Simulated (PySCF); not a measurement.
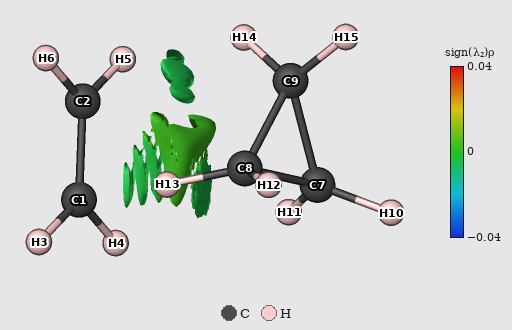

C$_{5}$H$_{10}$, SMILES `C=C.C1CC1`. Non-covalent interaction surfaces between the fragments (reduced density gradient s = 0.4, coloured by sign(λ₂)ρ in a.u.; trimmed to the region between the fragments where ρ is under 0.06 a.u.). Fragment A: H4C2 (atoms 1–6); fragment B: H6C3.

Method: PBE0/def2-TZVP; geometry: GFN2-xTB; program: PySCF.

Question: Which interactions hold the two fragments together?

Answer: Bond critical points between the fragments: C2···H14, C–H···C contact, 2.89 Å, ρ = 0.005 a.u.; C1···H11, C–H···C contact, 3.00 Å, ρ = 0.005 a.u.; C1···H13, 3.16 Å, ρ = 0.004 a.u. All are weak and appear green (van der Waals range). Several contacts close a ring, whose ring point adds a part with positive λ₂ between them. The pose is a local one from a semi-empirical search, not shown to be the most stable.

Question: How strongly are they bound?

Answer: The counterpoise-corrected interaction energy of the frozen fragments is −0.2 kcal/mol without dispersion correction and −1.7 kcal/mol with D3(BJ). The pair geometry is semi-empirical, not a minimum at this level.

Cost: the PySCF run behind this (15 atoms in its input) took 2.8 min of wall time on one thread of Intel Xeon at 2.5 GHz (Skylake/Cascade Lake). The host was shared, so the time is rough.
